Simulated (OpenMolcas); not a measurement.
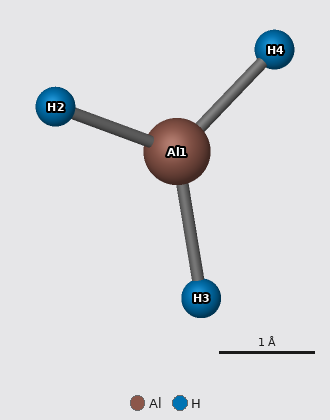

**Figure 1.** The structure (ball-and-stick view, seen at a tilt; atoms are numbered from 1 in the order of the input). Sticks mark near contacts.

## AlH3: single-point calculation

- system: AlH3, multiplicity 3, SMILES [AlH3]
- method: HF/3-21G, UHF (OpenMolcas 26.06)

The geometry is that of the parent species in another charge or spin state. The geometry comes from this level: PBE0-D4/def2-TZVP.

**Log**
```
--- Start Module: gateway ---

                                              &GATEWAY

                       available to each process: 1.9 GB of memory, 1 thread

 Basis Set     1 Label: AL.3-21G
 Basis set is read from library:.
 basistype.tbl is not found

 Basis Set     2 Label: H.3-21G
 Basis set is read from library:.
 basistype.tbl is not found

++    Symmetry information:
      ---------------------

                    Character Table for C1

                             E
                    a        1  x, y, xy, Rz, z, xz, Ry, yz, Rx, I
--

++    Basis set information:
      ----------------------

      Basis set label: AL.3-21G.........

      Electronic valence basis set:
      ------------------
      Associated Effective Charge  13.000000 au
      Associated Actual Charge     13.000000 au
      Nuclear Model: Point charge

      Shell  nPrim  nBasis  Cartesian Spherical Contaminant
         s       9       4        X
         p       6       3        X

      Basis set label: H.3-21G.........

      Electronic valence basis set:
      ------------------
      Associated Effective Charge   1.000000 au
      Associated Actual Charge      1.000000 au
      Nuclear Model: Point charge

      Shell  nPrim  nBasis  Cartesian Spherical Contaminant
         s       3       2        X
--

++    Molecular structure info:
      -------------------------

                    ************************************************
                    **** Cartesian Coordinates / bohr, angstrom ****
                    ************************************************

     Center  Label                x              y              z                     x              y              z
        1      AL1              0.025889      -0.027968      -0.009638              0.013700      -0.014800      -0.005100
        2      H2               1.196575       1.267817       2.425652              0.633200       0.670900       1.283600
        3      H3              -2.533745      -1.572252       0.198610             -1.340800      -0.832000       0.105100
        4      H4               1.416161       0.218641      -2.652987              0.749400       0.115700      -1.403900

                    ***************************************
                    *    InterNuclear Distances / bohr    *
                    ***************************************

               1 AL1           2 H2            3 H3            4 H4
    1 AL1      0.000000
    2 H2       2.996698        0.000000
    3 H3       2.996649        5.190471        0.000000
    4 H4       2.996826        5.190526        5.190439        0.000000

                    *******************************************
                    *    InterNuclear Distances / angstrom    *
                    *******************************************

               1 AL1           2 H2            3 H3            4 H4
    1 AL1      0.000000
    2 H2       1.585784        0.000000
    3 H3       1.585759        2.746679        0.000000
    4 H4       1.585852        2.746708        2.746662        0.000000

                    **************************************
                    *    Valence Bond Angles / degree    *
                    **************************************
                          Atom centers                 Phi
                      2 H2       1 AL1      3 H3       120.00
                      2 H2       1 AL1      4 H4       120.00
                      3 H3       1 AL1      4 H4       120.00
--

            Nuclear Potential Energy             13.59219081 au

--- Stop Module: gateway /rc=_RC_ALL_IS_WELL_ ---

--- Start Module: seward ---

                                              &SEWARD

                       available to each process: 1.9 GB of memory, 1 thread

               SEWARD will generate:
                  Multipole Moment integrals up to order  2
                  Kinetic Energy integrals
                  Nuclear Attraction integrals (point charge)
                  One-Electron Hamiltonian integrals
                  Velocity integrals
                  Orbital angular momentum around (  0.0259  -0.0280  -0.0096 )
                  Velocity quadrupole around (  0.0259  -0.0280  -0.0096 )
                  Two-Electron Repulsion integrals

                   Integrals are discarded if absolute value <: 1.00E-14
                   Integral cutoff threshold is set to       <: 1.00E-16

            Nuclear Potential Energy             13.59219081 au

      Basis set specifications :
      Symmetry species         a
      Basis functions           19

--- Stop Module: seward /rc=_RC_ALL_IS_WELL_ ---

--- Start Module: scf ---

                                                &SCF

                       available to each process: 1.9 GB of memory, 1 thread

++    Input section:
      --------------

      Header of the integral files:

      Cartesian coordinates in angstrom:
      -----------------------------------------------------
      No.  Label        X            Y            Z
      -----------------------------------------------------
       1   AL1        0.01370000  -0.01480000  -0.00510000
       2   H2         0.63320000   0.67090000   1.28360000
       3   H3        -1.34080000  -0.83200000   0.10510000
       4   H4         0.74940000   0.11570000  -1.40390000
      -----------------------------------------------------
      Nuclear repulsion energy =   13.59219081
--

++    Orbital specifications:
      -----------------------

      Symmetry species               1
                                     a
      Frozen orbitals                0
      Start temperature = 0.500
      End temperature   = 0.010
      Temperature Factor= 0.460
      Deleted orbitals               0
      Total number of orbitals      19
      Number of basis functions     19
--

      Molecular charge                           0.000

++    Optimization specifications:
      ----------------------------

      SCF Algorithm: Conventional USCF
      D(i)-D(i-1) density differences are used
      Number of density matrices in core                 5
      Maximum number of NDDO SCF iterations            400
      Maximum number of HF SCF iterations              400
      Threshold for SCF energy change             1.00E-10
      Threshold for density matrix                1.00E-07
      Threshold for Fock matrix                   1.00E-07
      Threshold for linear dependence             1.00E-09
      Threshold at which DIIS is turned on        1.50E-01
      Maximum depth in the DIIS procedure                5
      Maximum depth in the BFGS Hessian update          30
      Threshold at which QNR/C2DIIS is turned on  7.50E-02
      Threshold for Norm(delta) (QNR/C2DIIS)      1.00E-05
      All orbitals punched on: UHFORB
--

      Input vectors read from INPORB
      Orbital file label: *Guess orbitals

++ Convergence information
                               UHF SCF        iterations: Energy and convergence statistics

Iter     Tot. SCF        One-elec.       Two-elec.     Energy      Max Dij or  Max Fij      DNorm      TNorm      AccCon     Time
         Energy          Energy          Energy        Change      Delta Norm                                                in Sec.
   1  -240.600820389  -361.759150333   107.566139132   0.00E+00    7.59E-02*   6.21E-01*    5.78E+00   5.01E+01   None         0.
   2  -240.924552921  -361.542810993   107.026067259  -3.24E-01*   4.51E-02*   2.69E-02*    3.13E+00   4.99E+01   EDIIS        0.
   3  -241.710755129  -363.023888448   107.720942507  -7.86E-01*   3.64E-02*   2.94E-02*    2.14E+00   5.01E+01   EDIIS        0.
   4  -241.960514458  -363.388424058   107.835718787  -2.50E-01*   2.47E-02*   1.44E-02*    1.27E+00   5.01E+01   EDIIS        0.
   5  -242.025400162  -363.522033936   107.904442962  -6.49E-02*   2.89E-02*   8.06E-03*    8.91E-01   5.01E+01   EDIIS        0.
   6  -242.026572788  -363.518870605   107.900107005  -1.17E-03*   1.48E-02*   4.12E-03*    7.22E-02   5.01E+01   EDIIS        0.
   7  -242.026698688  -363.530260527   107.911371027  -1.26E-04*   6.88E-03*   2.36E-03*    3.52E-02   5.01E+01   EDIIS        0.
   8  -242.052922110  -363.537544072   107.892431150  -2.62E-02*   7.66E-02*   5.45E-02*    3.89E-01   5.01E+01   EDIIS        0.
   9  -242.089926193  -363.598853380   107.916736375  -3.70E-02*   6.03E-02*   2.23E-02*    2.54E-01   5.02E+01   EDIIS        0.
  10  -242.093657036  -363.616565837   107.930717989  -3.73E-03*   6.47E-02*   1.23E-02*    1.58E-01   5.02E+01   EDIIS        0.

       Fermi aufbau procedure completed!
      nOcc(alpha)=    9
      nOcc(beta) =    7

  11  -242.095349084  -363.608118743   107.920578847  -1.69E-03*   2.62E-02*   3.60E-02*    9.10E-02   5.02E+01   c2DIIS       0.
  12  -242.097617507  -363.588611658   107.898803339  -2.27E-03*   2.68E-02*   3.70E-03*    5.36E-02   5.02E+01   QNRc2DIIS    0.
  13  -242.097794379  -363.591983364   107.901998173  -1.77E-04*   6.54E-02*   2.71E-03*    3.04E-02   5.02E+01   QNRc2DIIS    0.
  14  -242.097992656  -363.598068075   107.907884607  -1.98E-04*   1.74E-02*   1.45E-03*    7.25E-02   5.02E+01   QNRc2DIIS    0.
  15  -242.098019760  -363.597717784   107.907507212  -2.71E-05*   2.08E-02*   1.24E-03*    1.91E-02   5.02E+01   QNRc2DIIS    0.
  16  -242.098041242  -363.595436988   107.905204934  -2.15E-05*   5.88E-04*   1.14E-04*    2.54E-02   5.02E+01   QNRc2DIIS    0.
  17  -242.098041314  -363.595199828   107.904967702  -7.17E-08*   1.22E-02*   1.12E-04*    6.10E-04   5.02E+01   QNRc2DIIS    0.
  18  -242.098042769  -363.594061135   107.903827554  -1.46E-06*   1.78E-02*   1.07E-04*    1.01E-02   5.02E+01   QNRc2DIIS    0.
  19  -242.098043870  -363.593756178   107.903521496  -1.10E-06*   7.61E-03*   1.70E-04*    1.48E-02   5.02E+01   QNRc2DIIS    0.
  20  -242.098044326  -363.595208930   107.904973792  -4.57E-07*   1.99E-03*   3.69E-05*    7.09E-03   5.02E+01   QNRc2DIIS    0.
  21  -242.098044352  -363.595106889   107.904871725  -2.58E-08*   2.60E-04*   1.15E-05*    1.82E-03   5.02E+01   QNRc2DIIS    0.
  22  -242.098044354  -363.595110772   107.904875606  -2.01E-09*   8.25E-05*   4.15E-06*    2.31E-04   5.02E+01   QNRc2DIIS    0.
  23  -242.098044354  -363.595121008   107.904885842  -2.83E-10*   1.27E-05*   1.06E-06*    9.00E-05   5.02E+01   QNRc2DIIS    0.
  24  -242.098044354  -363.595121144   107.904885977  -1.13E-11    3.48E-06    3.04E-07*    1.67E-05   5.02E+01   QNRc2DIIS    0.
  25  -242.098044354  -363.595120384   107.904885217  -8.81E-13    9.94E-07    7.94E-08     5.93E-06   5.02E+01   QNRc2DIIS    0.

       Convergence after  25 Iterations
--

 *****************************************************************************************************************************
 *                                             SCF/KS-DFT Program, Final results                                             *
 *                                                       Final Results                                                       *
 *****************************************************************************************************************************

::    Total SCF energy                               -242.0980443544
      One-electron energy                            -363.5951203835
      Two-electron energy                             107.9048852171
      Nuclear repulsion energy                         13.5921908120
      Kinetic energy (interpolated)                   242.0815821571
      Virial theorem                                    1.0000680027
      Total spin, S(S+1)                                2.0048459944
      Total spin, S                                     1.0016144626
      Max non-diagonal density matrix element           0.0000008039
      Max non-diagonal Fock matrix element              0.0000000516

      No orbitals printed
      No orbitals printed

++    Molecular charges:
      ------------------

      Mulliken charges per centre
      ---------------------------

                            AL1                     H2                      H3                      H4
                     alpha        beta       alpha        beta       alpha        beta       alpha        beta
      Total        7.0028      5.8264      0.5715      0.5670      0.5715      0.5669      0.8542      0.0397
      Total             12.8292                  1.1385                  1.1385                  0.8939

      Charge            0.1708                 -0.1385                 -0.1385                  0.1061

      Total electronic charge=   16.000000

      Total            charge=   -0.000000
--

++    Molecular orbitals:
      -------------------

      Title: Natural orbitals

      Molecular orbitals for symmetry species 1: a

          Orbital            1         2         3         4         5         6         7         8         9        10
          Energy          -58.0551   -4.8408   -3.1734   -3.2147   -3.1752   -0.4289   -0.5677   -0.3678   -0.0692    0.3971
          Occ. No.          2.0000    2.0000    2.0000    2.0000    2.0000    2.0000    1.9976    1.0000    1.0000    0.0024

        1 AL1    1s         0.9867   -0.2868    0.0002    0.0478   -0.0002   -0.0005    0.0488    0.0036    0.0000   -0.0005
        2 AL1    1s         0.0505    0.9997   -0.0006   -0.1556    0.0007    0.0015   -0.2451   -0.0176   -0.0002    0.0162
        3 AL1    1s        -0.0104    0.0869   -0.0001   -0.0134    0.0001    0.0002    0.3650    0.0038    0.0003    0.0562
        4 AL1    1s         0.0035   -0.0328    0.0000    0.0025   -0.0000    0.0000    0.2318   -0.1065    0.0007   -0.8234
        5 AL1    2px       -0.0013    0.0714    0.7041    0.4502   -0.5082   -0.0930    0.0141   -0.0578    0.1008   -0.0850
        6 AL1    2px       -0.0001    0.0070    0.0561    0.0425   -0.0432    0.2275   -0.0137    0.0915   -0.2422    0.2969
        7 AL1    2px        0.0000   -0.0022   -0.0203   -0.0118    0.0150    0.0883    0.0011   -0.0092   -0.3301    0.3472
        8 AL1    2py       -0.0003    0.0129    0.5374    0.0836    0.8157   -0.0702    0.0026   -0.0103   -0.1620   -0.0149
        9 AL1    2py       -0.0000    0.0011    0.0428    0.0082    0.0693    0.1733   -0.0026    0.0163    0.3895    0.0519
       10 AL1    2py        0.0000   -0.0005   -0.0155   -0.0021   -0.0241    0.0672    0.0001   -0.0016    0.5308    0.0622
       11 AL1    2pz        0.0025   -0.1326    0.4261   -0.8502   -0.1890   -0.0529   -0.0269    0.1099    0.0379    0.1616
       12 AL1    2pz        0.0003   -0.0137    0.0340   -0.0788   -0.0161    0.1361    0.0261   -0.1741   -0.0911   -0.5647
       13 AL1    2pz       -0.0001    0.0039   -0.0123    0.0229    0.0056    0.0527   -0.0020    0.0175   -0.1241   -0.6626
       14 H2     1s         0.0009   -0.0039   -0.0105    0.0023   -0.0000    0.2036    0.1606   -0.0733   -0.0001    0.0063
       15 H2     1s         0.0002   -0.0019   -0.0153    0.0016   -0.0000    0.3369    0.2398   -0.1215   -0.0002    0.7792
       16 H3     1s         0.0008   -0.0034    0.0105    0.0013   -0.0000   -0.2035    0.1606   -0.0733   -0.0001    0.0058
       17 H3     1s         0.0002   -0.0011    0.0153    0.0000    0.0000   -0.3368    0.2399   -0.1217   -0.0002    0.7781
       18 H4     1s         0.0009   -0.0049    0.0000   -0.0053    0.0000   -0.0000    0.0885    0.3841   -0.0001   -0.6054
       19 H4     1s         0.0002   -0.0019    0.0000   -0.0049    0.0000   -0.0001    0.0607    0.5883   -0.0005   -0.0072

          Orbital           11        12        13        14        15        16        17        18        19
          Energy            0.3515    0.3650    0.4596    0.3424    0.5553    0.2492    0.5838    1.2201    1.2813
          Occ. No.          0.0000    0.0000    0.0000    0.0000    0.0000    0.0000    0.0000    0.0000    0.0000

        1 AL1    1s        -0.0009   -0.0000   -0.0224    0.0018    0.0349   -0.0368   -0.0423   -0.0016    0.0061
        2 AL1    1s         0.0047   -0.0001    0.1469   -0.0061   -0.1213    0.0534    0.1360    0.0051   -0.0466
        3 AL1    1s        -0.0094   -0.0009    0.0021    0.0389    0.7705   -1.2643   -0.9329   -0.0367   -0.0843
        4 AL1    1s        -0.0247    0.0030   -1.0269    0.0338    0.7254    1.6553    1.1428    0.0391   -0.5557
        5 AL1    2px        0.1758   -0.1520    0.0759    0.1508   -0.0092    0.0650   -0.0921    0.0485   -0.0033
        6 AL1    2px       -0.8604    0.6764   -0.2607   -0.5941    0.0615   -0.3032    0.4473   -0.0182    0.1192
        7 AL1    2px        0.8052   -0.6168    0.3648   -0.4835    0.4531    0.4022   -0.2202    0.7956    0.1368
        8 AL1    2py        0.1334    0.2445    0.0117    0.1147   -0.0048    0.0117   -0.0180    0.0391   -0.0005
        9 AL1    2py       -0.6537   -1.0881   -0.0377   -0.4526    0.0223   -0.0545    0.0825   -0.0252    0.0200
       10 AL1    2py        0.6139    0.9920    0.0581   -0.3809    0.1000    0.0731   -0.0614    0.6098    0.0227
       11 AL1    2pz        0.1031   -0.0572   -0.1523    0.0895    0.0042   -0.1219    0.1685    0.0384    0.0061
       12 AL1    2pz       -0.5080    0.2545    0.5348   -0.3559   -0.0700    0.5689   -0.8390   -0.0596   -0.2312
       13 AL1    2pz        0.4842   -0.2318   -0.7282   -0.3429   -0.7731   -0.7520    0.3242    0.4924   -0.2686
       14 H2     1s        -0.1887    0.0000    0.0898    0.3554    0.0385   -0.0585    0.2701    0.8969   -0.9342
       15 H2     1s         0.2351   -0.0013    0.6158    0.6241   -0.4588   -0.1353   -0.0456   -1.3880    1.2062
       16 H3     1s         0.2000    0.0001    0.0837   -0.3530    0.0780   -0.0594    0.3391   -0.8871   -0.9175
       17 H3     1s        -0.2112   -0.0013    0.6252   -0.6635   -0.4001   -0.1312   -0.1593    1.3997    1.1835
       18 H4     1s         0.0059    0.0003    0.7329    0.0356    0.7115    0.0048    0.5864    0.0260    0.2943
       19 H4     1s         0.0148   -0.0011   -0.3184   -0.0915   -1.8685   -0.3334   -0.9913   -0.0429   -0.4268
--

++    Molecular properties:
      ---------------------

      Charge (e):
                      =   -0.0000
      Dipole Moment (debye):
      Origin of the operator (angstrom)=    0.0137   -0.0148   -0.0051
                   X=  1.3763E+00               Y=  2.4180E-01               Z= -2.6141E+00           Total=  2.9642E+00
      Quadrupole Moment (debye*angstrom):
      Origin of the operator (angstrom)=    0.0137   -0.0148   -0.0051
                  XX= -1.8370E+01              XY=  5.6810E-01              XZ= -2.6869E+00              YY= -2.0021E+01
                  YZ= -3.4078E-01              ZZ= -1.4607E+01
      In traceless form (debye*angstrom)
                  XX= -1.0563E+00              XY=  8.5215E-01              XZ= -4.0304E+00              YY= -3.5322E+00
                  YZ= -5.1117E-01              ZZ=  4.5885E+00
--

--- Stop Module: scf /rc=_RC_ALL_IS_WELL_ ---

.##################.
.# Happy landing! #.
.##################.

    Timing: Wall=1.07 User=0.77 System=0.27
```

This output came from the following input.

**Input**
```
&gateway
 baslib
 $CurrDir
 coord
 4
 bohr
 Al     0.02588925    -0.02796795    -0.00963760
 H      1.19657458     1.26781726     2.42565245
 H     -2.53374479    -1.57225214     0.19861022
 H      1.41616076     0.21864131    -2.65298651
 basis
 3-21G
 group
 NoSym

&seward

&scf
 uhf
 spin
 3
 thresholds
 1e-10 1e-07 1e-07 1e-05
 prorbitals
 0
```

Launched with:
```bash
export MOLCAS_MEM=1860
pymolcas test.input > test.log
```

**Summary**

- outcome: converged
- total energy: −242.098044 hartree
- basis functions: 19
- ⟨S²⟩: 2.005
- dipole moment: 2.96 debye
- hardware: 1 thread of Intel Xeon (Granite Rapids), 64 GiB of memory available, shared host
- wall time: 1.2 s
- peak memory: 0.37 GiB
